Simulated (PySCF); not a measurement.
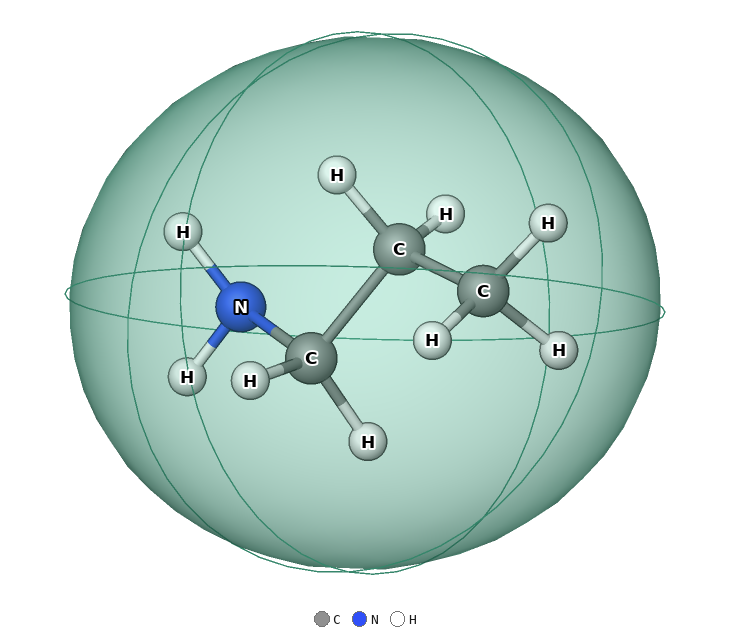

The ellipsoid shows the static dipole polarisability: its half-axes are proportional to the principal values. Geometry: a frame of a GFN2-xTB molecular-dynamics simulation, not a minimum. Method: PBE0/def2-SVPD (PySCF 2.14.0).

> How large and how anisotropic is the polarisability?

Principal values 46.1, 47.6, 58.4 bohr³; mean 50.7 bohr³ (7.51 Å³); anisotropy 11.6 bohr³, so the longest axis is 1.27 times the shortest.

Cost: the TDDFT PBE0/def2-SVPD run behind this (13 atoms in its input) took 28 s (wall time) on one thread (processor not recorded).
